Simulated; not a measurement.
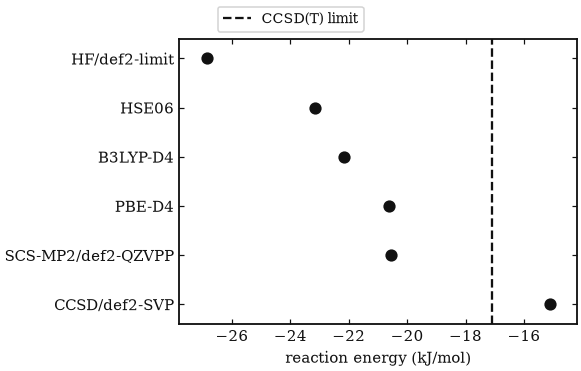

Electronic reaction energy of CH₈B₂N₂ (BNBNC) + CH₄AlN ([CH2]1[NH][AlH]1) → CH₅AlBN (B[N]1[CH2][AlH]1) + CH₇BN₂ (CNBN) (SMILES in brackets) at several levels (functionals in def2-TZVPP unless a basis is named), isolated molecules at PBE0-D4 triple-zeta geometries, minima by their frequencies, no zero-point or thermal terms. The line is frozen-core CCSD(T) at the basis limit (MP2 extrapolated from triple and quadruple zeta, plus CCSD(T) less MP2 in a smaller set). No dispersion term is added to HSE06. The distance of SCS-MP2/def2-QZVPP and CCSD/def2-SVP to the limit includes basis error.

What do zero-point energy and temperature add?

Answer. Zero-point change −4.3 kJ/mol; at 298.15 K and 1 bar the CCSD(T) limit plus thermal terms gives an enthalpy of reaction of −20.0 and a free energy of −22.9 kJ/mol (harmonic PBE0-D4 modes, ideal gas).

What range do the values span, the line included?

Answer. From −26.9 kJ/mol (HF/def2-limit) to −15.1 kJ/mol (CCSD/def2-SVP).

Caveats: one conformer of each flexible molecule.
